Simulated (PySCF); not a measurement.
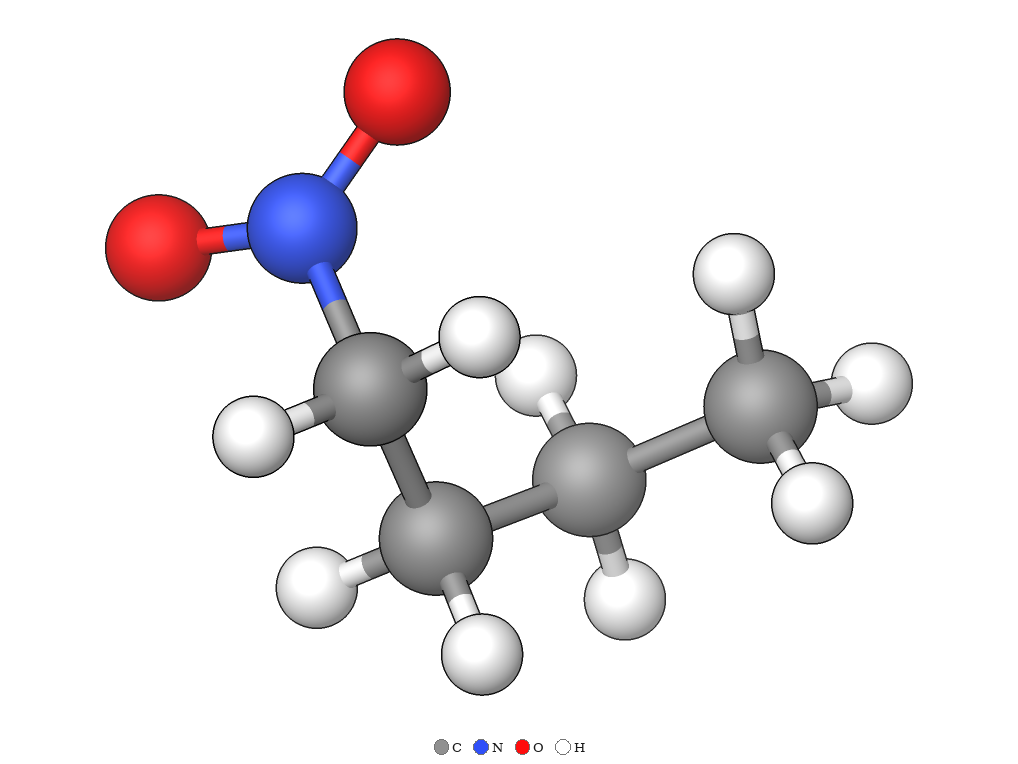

The geometry was computed by an optimisation with PBE0-D3(BJ)/def2-SVP. No frequency run is at hand to confirm it as a minimum. Program: PySCF 2.14.0.

At this fixed geometry, give HOMO–LUMO gap (eV), dipole (D), HOMO energy (eV) at these levels: PBE0/aug-cc-pVDZ; PBE0/cc-pVDZ; PBE0/def2-SVP; PBE0/def2-TZVP; PBE0/pcSseg-0.

```csv
level,HOMO–LUMO gap (eV),dipole (D),HOMO energy (eV)
PBE0/aug-cc-pVDZ,6.79,3.66,−8.59
PBE0/cc-pVDZ,6.87,3.42,−8.25
PBE0/def2-SVP,6.86,3.52,−8.39
PBE0/def2-TZVP,6.87,3.61,−8.57
PBE0/pcSseg-0,6.68,3.86,−8.57
```

Time and hardware: 5 timed runs behind this (inputs of 16 atoms) needed 11 to 64 s of wall time each (median 24 s), on one thread of Arm Neoverse N1. The hosts were shared with other jobs, which can slow a run.
